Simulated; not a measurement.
# Stretching the linear K chain

Aim: how do moment and conductance of the linear K chain follow its length?

Calculated with an electronic-structure code; DFT PBEsol, plane waves, PAW; relaxation of a chain's period, in the first sound run; inputs show where later runs differ.

## (1) Set-up

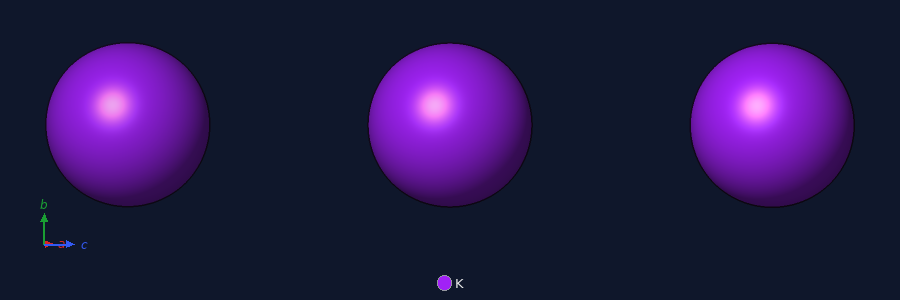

The starting structure, seen from the side, with the c axis across the page (potassium purple). 1×1×2 cells are drawn. Some periodic images of atoms are drawn too.

The cell holds 1 atom: 1 K. Its edges and angles: a = 7.500 Å, b = 7.500 Å, c = 3.776 Å, α = 90.0°, β = 90.0°, γ = 90.0°. Vacuum lies along a and b. The structure's axis is c.

## (2) Relaxing the period

Band widths follow the bond lengths, so the chain is relaxed first. The atoms and the third cell vector are free; the box across stays fixed as vacuum. Moments are seeded so that a magnetic state can form if it lies lower. A Fermi-Dirac smearing is set since the result may be a metal. The pressure printed is a third of the stress's trace over the whole box, vacuum included; only the stress along the axis is relaxed.

Input file input.yaml:

```yaml
crystal:
  lattice:
    - [7.5, 0.0, 0.0]
    - [0.0, 7.5, 0.0]
    - [0.0, 0.0, 3.7758]
  atoms:
    - { symbol: K, position: [0.5, 0.5, 0.0], spin: 0.5 }
magnetization:
  spin_polarized: true
kpoints:
  mp_grid: { grid: [1, 1, 22] }
scf:
  occupations: { method: fermi_dirac, width: 0.05 }
hamiltonian:
  xc: pbesol
relax:
  cell: { fix: [a, b, alpha, beta, gamma] }
  max_steps: 60
```

Started as:

```sh
$ dft run input.yaml --threads 4 --pin off --max-ram 8192MiB --backend cpu --events-out ev --progress --plain --runs-dir out
```

Numbers of over 12 decimals in the logs are rounded to 6 here.

The program printed:

```text
Engine: dft, x86_64-unknown-linux-gnu
Pseudopotentials: kind: paw
Pseudopotential: K, paw, valence charge 9, recommended cutoff 420 eV (normal), K.paw
Functional definition: PBEsol
  exchange = pbesol_x
  correlation = pbesol_c
Crystal: 1 atoms, lattice volume = 212.389 Å³
Basis set: ecut = 420 eV, 4149 PW (Γ), exchange–correlation on 108×108×54 points (8 copies of the dense FFT grid, shifted against one another)
Bands: 9, of which v1, the nominal top of the filled ones, is band 5 counted from 1 (4 counted from 0)
Symmetry: 16 space group operations
Space group: P4/mmm (ITA 123), of the structure as read, at distance tolerance 6.0e-5 Å
Magnetic group: BNS 123.339 (UNI 999), of the structure as read, at distance tolerance 6.0e-5 Å
k-points: 12 of 22
Non-local potential: K, projectors of the file, l = 0: 3, l = 1: 2, l = 2: 2
PAW form: soft (Blöchl's): semilocal exchange-correlation on the pseudo side does not see the compensation charge
PAW frozen core: K, regenerated for the run's functional, and the local potential with it (the file was generated under x = pbe(κ = 0.804, μ = 0.219515), c = pbe(β = 0.066725))
PAW one-centre angular grid: K, 110 points (default); XC on 64 Gauss nodes
Initial density: superposition of atomic densities (neutral atoms: chi_scale 0, normalization atom)
Starting moments: Σ|m| = 0.5 μB on 1 of 1 site
Initial wavefunctions: pseudopotential atomic-orbital guess
Functional: x = pbesol(κ = 0.804, μ = 0.123457), c = pbesol(β = 0.046)
iter 1 solved again at ethr=3.23e-4 eV; its pass at ethr=3.10e-3 eV (dr2=2.91e-2 eV) is discarded
SCF iter   1: F=—  HF=-1515.675495 eV  |F-HF|=—  |Δ(HF+E_count)|=         —  Δρ=8.34e-3 (↑8.34e-3 ↓6.29e-3)  dr2=2.84e-2  dr2_m=1.03e-1  M=0.019 μB ∫|m|=0.029 μB  β_m=0.30  ethr=3.23e-4  ⟨swp⟩=1.0  Hψ=2083  notcnv=0
preconditioner: auto → none  [insulator: Δε(μ)=0.188 eV  Ē_g=2.927 eV  σ=0.050 eV  W_gap=0.73  n_scr=8 (ndim 8)  ℏωp=2.5 eV  f_vac=0.389  D(μ)=0.53/eV (n_scr^D=0)  ε∞_Penn≈1.8]
SCF iter   2: F=—  HF=-1515.699498 eV  |F-HF|=—  |Δ(HF+E_count)|=   2.40e-2  Δρ=5.64e-3 (↑5.64e-3 ↓4.77e-3)  dr2=1.01e-2  dr2_m=5.23e-2  M=0.013 μB ∫|m|=0.021 μB  β_m=0.30  ethr=3.15e-4  ⟨swp⟩=2.6  Hψ=365  notcnv=0
SCF iter   3: F=—  HF=-1515.716060 eV  |F-HF|=—  |Δ(HF+E_count)|=   1.66e-2  Δρ=3.84e-3 (↑3.54e-3 ↓3.84e-3)  dr2=1.30e-3  dr2_m=2.64e-2  M=0.009 μB ∫|m|=0.016 μB  β_m=0.30  ethr=1.12e-4  ⟨swp⟩=2.9  Hψ=438  notcnv=0
SCF iter   4: F=—  HF=-1515.723734 eV  |F-HF|=—  |Δ(HF+E_count)|=   7.67e-3  Δρ=2.63e-3 (↑2.63e-3 ↓2.61e-3)  dr2=2.80e-5  dr2_m=1.34e-2  M=0.007 μB ∫|m|=0.012 μB  β_m=0.30  ethr=1.45e-5  ⟨swp⟩=2.7  Hψ=374  notcnv=0
SCF iter   5: F=—  HF=-1515.727020 eV  |F-HF|=—  |Δ(HF+E_count)|=   3.29e-3  Δρ=1.88e-3 (↑1.88e-3 ↓1.86e-3)  dr2=1.20e-5  dr2_m=6.78e-3  M=0.005 μB ∫|m|=0.009 μB  β_m=0.30  ethr=3.11e-7  ⟨swp⟩=2.0  Hψ=326  notcnv=0
SCF iter   6: F=—  HF=-1515.728675 eV  |F-HF|=—  |Δ(HF+E_count)|=   1.66e-3  Δρ=1.33e-3 (↑1.33e-3 ↓1.33e-3)  dr2=4.34e-7  dr2_m=3.44e-3  M=0.004 μB ∫|m|=0.007 μB  β_m=0.30  ethr=1.33e-7  ⟨swp⟩=2.0  Hψ=328  notcnv=0
Mixer restart at iter 6: flushing history
spin-set hold released at iteration 6 (site moments contracting): the magnetisation degrees of freedom join the quasi-Newton model from the next iteration; the mixer history was flushed
SCF iter   7: F=—  HF=-1515.729502 eV  |F-HF|=—  |Δ(HF+E_count)|=   8.27e-4  Δρ=9.49e-4 (↑9.49e-4 ↓9.49e-4)  dr2=2.31e-7  dr2_m=1.75e-3  M=0.003 μB ∫|m|=0.005 μB  β_m=0.65  ethr=4.83e-9  ⟨swp⟩=3.0  Hψ=404  notcnv=0
SCF iter   8: F=—  HF=-1515.730349 eV  |F-HF|=—  |Δ(HF+E_count)|=   8.47e-4  Δρ=1.42e-5 (↑1.42e-5 ↓1.40e-5)  dr2=2.49e-9  dr2_m=3.86e-7  M=0.000 μB ∫|m|=0.001 μB  β_m=0.82  ethr=2.56e-9  ⟨swp⟩=3.0  Hψ=437  notcnv=0
SCF iter   9: F=—  HF=-1515.730324 eV  |F-HF|=—  |Δ(HF+E_count)|=   2.55e-5  Δρ=4.67e-6 (↑4.32e-6 ↓4.67e-6)  dr2=2.19e-9  dr2_m=3.93e-8  M=0.000 μB ∫|m|=0.000 μB  β_m=0.91  ethr=2.77e-11  ⟨swp⟩=4.5  Hψ=587  notcnv=0
SCF iter  10: F=—  HF=-1515.730324 eV  |F-HF|=—  |Δ(HF+E_count)|=   2.75e-7  Δρ=8.43e-7 (↑8.43e-7 ↓6.52e-7)  dr2=1.32e-9  dr2_m=9.72e-10  M=0.000 μB ∫|m|=0.000 μB  β_m=0.91  ethr=2.43e-11  ⟨swp⟩=3.5  Hψ=544  notcnv=0
SCF iter  11: F=—  HF=-1515.730324 eV  |F-HF|=—  |Δ(HF+E_count)|=   1.31e-8  Δρ=3.75e-7 (↑3.64e-7 ↓3.75e-7)  dr2=1.68e-10  dr2_m=2.29e-10  M=0.000 μB ∫|m|=0.000 μB  β_m=0.95  ethr=1.47e-11  ⟨swp⟩=3.0  Hψ=483  notcnv=0
SCF iter  12: F=—  HF=-1515.730324 eV  |F-HF|=—  |Δ(HF+E_count)|=   3.66e-9  Δρ=1.61e-7 (↑1.31e-7 ↓1.61e-7)  dr2=4.51e-11  dr2_m=3.51e-11  M=0.000 μB ∫|m|=0.000 μB  β_m=0.86  ethr=1.87e-12  ⟨swp⟩=2.5  Hψ=434  notcnv=0
SCF iter  13: F=-1515.730324 eV  HF=-1515.730324 eV  |F-HF|=2.27e-13  |Δ(HF+E_count)|=  5.40e-10  Δρ=3.45e-8 (↑2.48e-8 ↓3.45e-8)  dr2=3.95e-12  dr2_m=1.62e-12  M=0.000 μB ∫|m|=0.000 μB  ethr=1.00e-12  ⟨swp⟩=2.5  Hψ=432  notcnv=0
WARN: the starting moments were not kept: the SCF closed with an absolute magnetisation of 4.1e-6 μB, where they sum to 0.5 μB in size (1 site). That is at most 0.1 of that sum. Measured as dr2_m measures the in/out step, that magnetisation stands 6.8e-13 eV from none, at or under the dr2_threshold of 1.0e-7 eV: it is no larger than a step whose dr2_m would equal this threshold. The system may hold no moment; this SC [...]
SCF 1 converged in 13 iterations: F = -1515.730324 eV  dr2 = 3.95e-12
  greatest PAW one-centre occupation: 0.988 electrons in one spin orbital (limit 2), on the K atom at site 0 (counted from 0), in its partial waves of l = 0
relax step   1: F+E_penalty+E_count = -1515.73032395 eV  Δ(F+E_penalty+E_count) = +0.000e0 eV  max|allowed force component| = 0.000e0 eV/Å  Δτ_max = 0.0000 Å  P = -0.189 GPa  Ω = 212.389 Å³  fix = [a, b, alpha, beta, gamma]  reactions: a -0.576, b -0.576 GPa  (13 SCF iters, dr2 threshold 1.00e-7 eV, accepted)
Crystal: 1 atoms, lattice volume = 214.294 Å³
Basis set: ecut = 420 eV, 4189 PW (Γ), exchange–correlation on 108×108×54 points (8 copies of the dense FFT grid, shifted against one another)
Initial density: handed on by an earlier stage of this run
Starting moments: Σ|m| = 0.5 μB on 1 of 1 site; this step starts from the density that it was given
Initial wavefunctions: those handed on with the density
iter 1 solved again at ethr=1.09e-6 eV; its pass at ethr=3.10e-3 eV (dr2=9.79e-5 eV) is discarded
SCF iter   1: F=—  HF=-1515.736942 eV  |F-HF|=—  |Δ(HF+E_count)|=         —  Δρ=7.26e-5 (↑7.26e-5 ↓4.65e-5)  dr2=4.32e-6  dr2_m=6.64e-6  M=-0.000 μB ∫|m|=0.001 μB  β_m=0.30  ethr=1.09e-6  ⟨swp⟩=2.8  Hψ=2123  notcnv=0
[...]
iter 6 did not close the SCF: its close was put off for a magnetic moment that had not settled (scf_convergence_deferred on its scf_iter line)
SCF iter   6: F=-1515.762318 eV  HF=-1515.762318 eV  |F-HF|=1.48e-9  |Δ(HF+E_count)|=   1.17e-8  Δρ=2.58e-7 (↑2.58e-7 ↓2.55e-7)  dr2=3.03e-12  dr2_m=1.35e-10  M=-0.000 μB ∫|m|=0.000 μB  β_m=0.92  ethr=1.97e-12  ⟨swp⟩=1.0  Hψ=653  notcnv=0
SCF iter   7: F=-1515.762318 eV  HF=-1515.762318 eV  |F-HF|=2.27e-11  |Δ(HF+E_count)|=   2.42e-9  Δρ=3.24e-8 (↑3.24e-8 ↓3.06e-8)  dr2=2.83e-13  dr2_m=2.00e-12  M=-0.000 μB ∫|m|=0.000 μB  ethr=1.00e-12  ⟨swp⟩=1.0  Hψ=659  notcnv=0
the starting moments were not kept: the SCF closed with an absolute magnetisation of 4.6e-6 μB, where they sum to 0.5 μB in size (1 site). That is at most 0.1 of that sum. Measured as dr2_m measures the in/out step, that magnetisation stands 8.3e-13 eV from none, at or under the dr2_threshold of 1.0e-7 eV: it is no larger than a step whose dr2_m would equal this threshold.
SCF 3 converged in 7 iterations: F = -1515.762318 eV  dr2 = 2.83e-13
  greatest PAW one-centre occupation: 0.987 electrons in one spin orbital (limit 2), on the K atom at site 0 (counted from 0), in its partial waves of l = 0
relax step   3: F+E_penalty+E_count = -1515.76231784 eV  Δ(F+E_penalty+E_count) = -2.537e-2 eV  max|allowed force component| = 0.000e0 eV/Å  Δτ_max = 0.0000 Å  P = -0.272 GPa  Ω = 224.648 Å³  energy of the carried Pulay correction = -3.140e-6 eV  fix = [a, b, alpha, beta, gamma]  reactions: a -0.542, b -0.542 GPa  (7 SCF iters, dr2 threshold 1.00e-7 eV, accepted)
[...]
relax step   4: F+E_penalty+E_count = -1515.77291282 eV  Δ(F+E_penalty+E_count) = -1.059e-2 eV  max|allowed force component| = 0.000e0 eV/Å  Δτ_max = 0.0000 Å  P = -0.323 GPa  Ω = 235.002 Å³  energy of the carried Pulay correction = -5.760e-6 eV  fix = [a, b, alpha, beta, gamma]  reactions: a -0.519, b -0.519 GPa  (7 SCF iters, dr2 threshold 1.00e-7 eV, accepted)
[...]
relax step   5: F+E_penalty+E_count = -1515.77372864 eV  Δ(F+E_penalty+E_count) = -8.158e-4 eV  max|allowed force component| = 0.000e0 eV/Å  Δτ_max = 0.0000 Å  P = -0.335 GPa  Ω = 238.006 Å³  energy of the carried Pulay correction = -6.515e-6 eV  fix = [a, b, alpha, beta, gamma]  reactions: a -0.512, b -0.512 GPa  (6 SCF iters, dr2 threshold 1.17e-8 eV, accepted)
[...]
relax step   6: F+E_penalty+E_count = -1515.77380138 eV  Δ(F+E_penalty+E_count) = -7.274e-5 eV  max|allowed force component| = 0.000e0 eV/Å  Δτ_max = 0.0000 Å  P = -0.340 GPa  Ω = 239.177 Å³  energy of the carried Pulay correction = -6.809e-6 eV  fix = [a, b, alpha, beta, gamma]  reactions: a -0.510, b -0.510 GPa  (6 SCF iters, accepted)
Basis set: ecut = 420 eV, 4647 PW (Γ), exchange–correlation on 108×108×60 points (8 copies of the dense FFT grid, shifted against one another)
Initial wavefunctions: pseudopotential atomic-orbital guess (no wavefunctions were taken with the density)
iter 1 solved again at ethr=2.39e-7 eV; its pass at ethr=3.10e-3 eV (dr2=2.15e-5 eV) is discarded
SCF iter   1: F=—  HF=-1515.774115 eV  |F-HF|=—  |Δ(HF+E_count)|=         —  Δρ=2.29e-5 (↑2.29e-5 ↓2.29e-5)  dr2=7.55e-7  dr2_m=1.41e-12  M=-0.000 μB ∫|m|=0.000 μB  β_m=0.30  ethr=2.39e-7  ⟨swp⟩=3.2  Hψ=2394  notcnv=0
preconditioner: auto → none  [insulator: Δε(μ)=0.210 eV  Ē_g=2.799 eV  σ=0.050 eV  W_gap=0.78  n_scr=10 (ndim 8)  ℏωp=2.4 eV  f_vac=0.253  D(μ)=0.73/eV (n_scr^D=0)  ε∞_Penn≈1.7]
SCF iter   2: F=—  HF=-1515.774044 eV  |F-HF|=—  |Δ(HF+E_count)|=   7.04e-5  Δρ=1.56e-5 (↑1.56e-5 ↓1.55e-5)  dr2=3.24e-7  dr2_m=1.13e-12  M=-0.000 μB ∫|m|=0.000 μB  β_m=0.58  ethr=8.39e-9  ⟨swp⟩=1.4  Hψ=254  notcnv=0
SCF iter   3: F=—  HF=-1515.774043 eV  |F-HF|=—  |Δ(HF+E_count)|=   1.03e-6  Δρ=1.56e-6 (↑1.55e-6 ↓1.56e-6)  dr2=2.93e-9  dr2_m=3.87e-13  M=-0.000 μB ∫|m|=0.000 μB  β_m=0.62  ethr=3.61e-9  ⟨swp⟩=2.1  Hψ=290  notcnv=0
SCF iter   4: F=—  HF=-1515.774043 eV  |F-HF|=—  |Δ(HF+E_count)|=   8.72e-9  Δρ=1.74e-7 (↑1.74e-7 ↓1.73e-7)  dr2=1.05e-10  dr2_m=7.83e-14  M=-0.000 μB ∫|m|=0.000 μB  β_m=0.78  ethr=3.26e-11  ⟨swp⟩=2.7  Hψ=309  notcnv=0
SCF iter   5: F=-1515.774043 eV  HF=-1515.774043 eV  |F-HF|=1.14e-12  |Δ(HF+E_count)|=   5.28e-8  Δρ=1.57e-8 (↑1.54e-8 ↓1.57e-8)  dr2=1.84e-12  dr2_m=1.00e-14  M=-0.000 μB ∫|m|=0.000 μB  ethr=1.00e-12  ⟨swp⟩=5.0  Hψ=721  notcnv=0
the starting moments were not kept: the SCF closed with an absolute magnetisation of 2.5e-7 μB, where they sum to 0.5 μB in size (1 site). That is at most 0.1 of that sum. Measured as dr2_m measures the in/out step, that magnetisation stands 2.7e-15 eV from none, at or under the dr2_threshold of 1.0e-11 eV: it is no larger than a step whose dr2_m would equal this threshold.
SCF 7 converged in 5 iterations: F = -1515.774043 eV  dr2 = 1.84e-12
relax step   7: F+E_penalty+E_count = -1515.77404333 eV  Δ(F+E_penalty+E_count) = -2.419e-4 eV  max|allowed force component| = 0.000e0 eV/Å  Δτ_max = 0.0000 Å  P = -0.337 GPa  Ω = 239.177 Å³  fix = [a, b, alpha, beta, gamma]  reactions: a -0.509, b -0.509 GPa  stress off target by 7.23e-3 GPa on what of the cell is left free  SCF on the basis re-selected at this cell (its energy is not comparable with the rows above)  (5 SCF iters)
basis re-selected at this cell: Δ(F+E_penalty+E_count) = -2.419e-4 eV, ΔP = +0.003 GPa vs the last step (what re-selecting the basis moved, of the pressure what is left beyond the Pulay correction that the steps carried, after the strain that the cell walked since its last selection, with what the two solves' SCF thresholds leave and, on support functions, any second-order correction that the steps lacked; it is no measure of the basis error at this ecutwfc). The dense FFT grid was sized anew with the basis: this SCF ran on 54×54×30 points, the steps before it on 54×54×27, so part of this shift can come from that change (see relax.cell in the input reference). [rest of the remark cut]
SCF converged after 5 iterations
Magnetization: -0.0000 μB (4.5000 up, 4.5000 down)
Absolute magnetization: 0.0000 μB (∫|ρ↑−ρ↓|, with the PAW one-centre terms)
Spin contamination: 0.0000 ħ² per cell (⟨S²⟩ above its minimum at these occupations)
Per-site moments (μB) at R_I (Å): [(-7.54180135782122e-8, 1.753967)]
Free energy (F): -1515.774043 eV
Harris-Foulkes:  -1515.774043 eV  (|F-HF|=1.14e-12)
Internal energy: -1515.767448 eV  (E = F + TS)
E sigma→0 (E₀):  -1515.770746 eV
Entropy (-TS):   -0.006595 eV (-6.595 meV/atom)
Fermi energy:    -1.475663 eV
--- Per-component energies (eV) ---
  E_band       = -174.331607
  E_kinetic    = 250.609062
  E_local      = -1054.870987  (includes V_loc(G=0)·N_el)
  E_nonlocal   = 13.861496
  E_hartree    = 402.933836
  E_xc         = -131.013368
  E_vxc        = -160.408100  (∫ρ·V_xc dr)
  E_paw        = -761.787801  (= ΣΔE_a)
  E_vpaw       = -29.390780  (= ΣTr[D̂ρ^β])
  E_aug_tail   = -0.000003  (compensation charges beyond the density's cutoff)
  E_ewald      = -235.607568
  E_core_change = 0.107885  (= ΣΔE_core)
  E_smearing   = -0.006595  (= −TS)
  E_closure    = 0.000000  (closes the sum)
  Σ components = -1515.774043   (vs F -1515.774043, Δ=0.00e0)
--- Forces (eV/Å), atoms counted from 1 ---
  atom   1  K      0.00000000     0.00000000     0.00000000
  max |Σ_I F_I| component: 0.00e0 eV/Å
--- Stress (GPa, compression-positive) ---
       -0.509265       0.000000       0.000000
        0.000000      -0.509265       0.000000
        0.000000       0.000000       0.007233
  P = ⅓ Tr σ = -0.3371 GPa (-3.371 kbar)
--- Relaxed structure (6 steps of the walk, 6 accepted, 1 SCFs on fresh bases) ---
  F+E_penalty+E_count = -1515.77404333 eV   max|allowed force component| = 0.000e0 eV/Å   (the final SCF, on the basis selected at the relaxed cell)
  cell:  # Å, volume = 239.1774 Å³
    - [7.5, 0.0, 0.0]
    - [0.0, 7.5, 0.0]
    - [0.0, 0.0, 4.252042]
  atoms:
    - { symbol: K, position: [0.5, 0.5, 0.0] }
```

The job ended after 6.2 s (4 threads of Intel Xeon 6975P-C (Granite Rapids), shared host; peak memory 0.49 GiB; 13 s of CPU time).

Relaxation path:

```tsv
step	energy less that of the first step (eV)	largest force component (eV/Å)	pressure (GPa)	volume (Å³)
1	0.0000	0.0000	-0.19	212.39
2	-0.0066	0.0000	-0.20	214.29
3	-0.0320	0.0000	-0.27	224.65
4	-0.0426	0.0000	-0.32	235.00
5	-0.0434	0.0000	-0.34	238.01
6	-0.0435	0.0000	-0.34	239.18
7*	-0.0437	0.0000	-0.34	239.18
```

Relaxation steps marked * repeat the geometry before them on a plane-wave basis chosen anew for their cell, so energy and pressure can jump there.

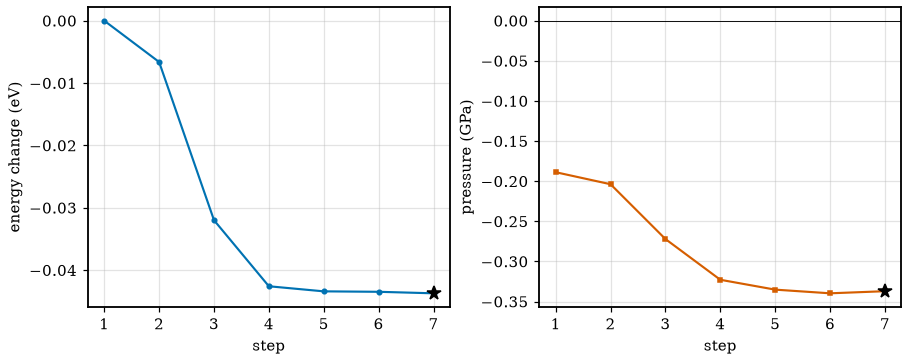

Energy and pressure along the relaxation. Stars mark steps on a basis chosen anew.

```tsv
cell as run	before	after	change
c (Å)	3.776	4.252	+12.6 %
```

The relaxed structure:

```xyz
1
Lattice="7.5000 0.0000 0.0000 0.0000 7.5000 0.0000 0.0000 0.0000 4.2520" Properties=species:S:1:pos:R:3
K     3.7500    3.7500    0.0000
```

This step gave:

- energy at zero smearing: -1515.7707 eV
- cell length along the wire: 4.252 Å

The cell's length comes to 4.252 Å with no moment. That is +13 % against the start, more than a small adjustment.

The cell grew by 12.6 % in its periodic edges.

[end of part 1 of 3]

[Logs are printed without paths, hosts, clocks, repeated set-up lines and the standing remarks that a program may print on its own settings, such as how far it seeks lower states.]

[Hosts, paths, dates, database ids (printed as entryN), source tags and the programs' standing remarks are cut or masked in the printed files.]
